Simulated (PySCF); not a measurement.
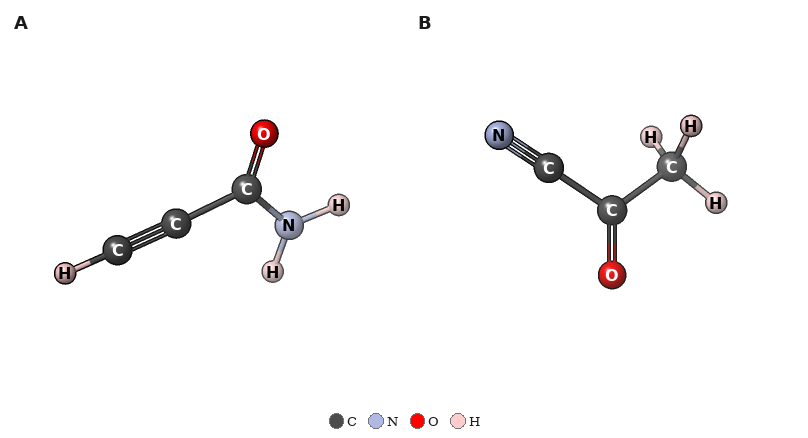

Atoms fade into the background with distance from the viewer. Computed geometry: PBE0-D3(BJ)/def2-SVP optimisation. No frequency run is at hand to confirm it as a minimum.

Are A and B the same structure? If not, how do they differ?

No. They are constitutional isomers of C3H3NO: A is C#CC(N)=O, B is CC(=O)C#N

Two timed runs behind this (PBE0-D3(BJ)/def2-SVP geometry optimisation; inputs of 8 atoms) took 20 s of wall time each, on one thread of Arm Neoverse V1 or Arm Neoverse V2. The hosts were shared, so the times are rough.
